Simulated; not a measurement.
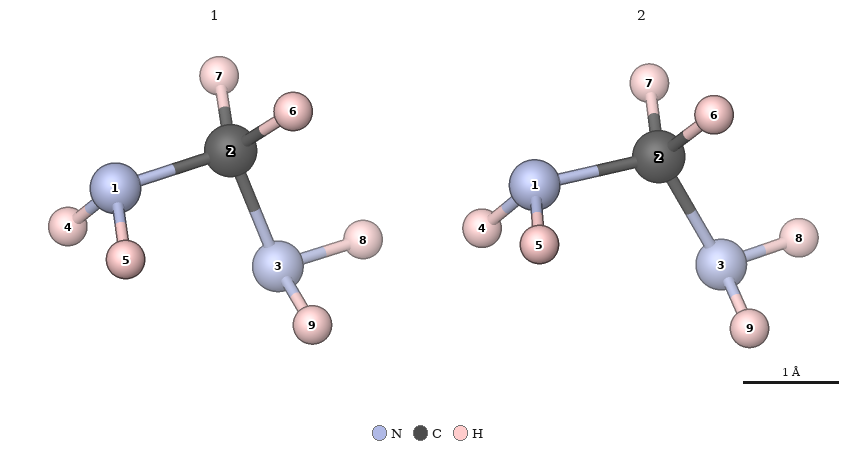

Two geometries of CH$_{6}$N$_{2}$, drawn at one scale. One is the start of a relaxation, the other its converged end. A ball-and-stick model, seen from a free direction.

Computed with RHF/def2-SVP. (no spin polarisation; force threshold 0.015 eV/Å; at most 40 steps)

Question: Which one is relaxed?

Answer: Structure 2 is the relaxed one. The run was meant to prepare an end point of a later path (torsion) calculation, from a guessed geometry; whether the relaxed structure still is that end point isn't judged here. After 6 geometry steps the energy has fallen by 0.732 eV. Largest force component: 4.7 eV/Å at the start, 0.011 eV/Å at the end. H5 moves most after the best rigid fit: 0.24 Å. By element the largest moves are H 0.24 Å, N 0.18 Å, C 0.06 Å. Some distances before and after: N1–C2 1.366 → 1.436 Å, N3–H8 1.072 → 1.005 Å, N3–H9 1.053 → 1.006 Å, N1–H4 0.968 → 1.005 Å. Among the angles between lasting bonds that change: N1–C2–N3 101.7° → 113.7°, C2–N3–H8 104.8° → 111.5°, N1–C2–H6 112.2° → 107.4°. The run took 7.3 s on 1 thread of Arm Neoverse V1, with other jobs on the host, peak memory 0.12 GiB.
